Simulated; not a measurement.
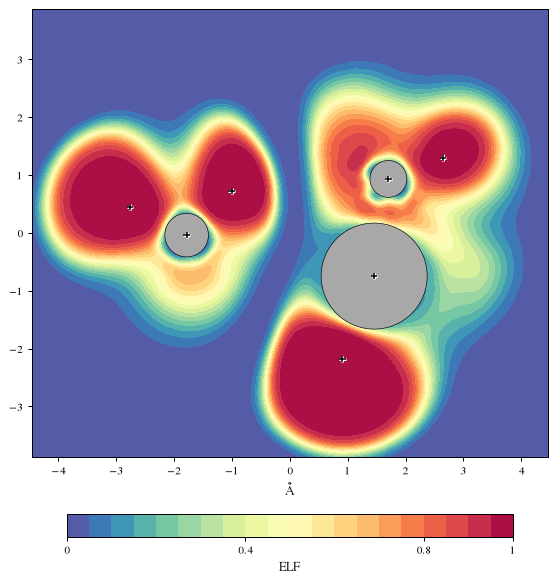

The electron localisation function on a plane through atoms (crosses mark nuclei in the plane; grey discs cover the cores).

Computed with RKS PBE0-D4/def2-TZVPP.

Candidates:
A. H5NSi···CH5N
B. CH5AlOS
C. GaH2N···CH4

Q: Which candidate gave the map?

A: Candidate C: GaH2N···CH4 on the plane of atoms H4, C2 and H6, which holds Ga, C, N and H. C2···Ga1 (3.32 Å): the ELF dips to about 0 between them. Ga–N (1.70 Å): the ELF peaks at about 0.80 in the valence shell of N, 0.6 Å from its nucleus, and is about 0.25 at the midpoint.

Cost: 3 timed runs behind this (PBE0-D4/def2-TZVPP) needed 1.2 to 1.9 s of wall time each, on 4 to 8 threads of Arm Neoverse V1 or Arm Neoverse V2. Shared hosts; development build.
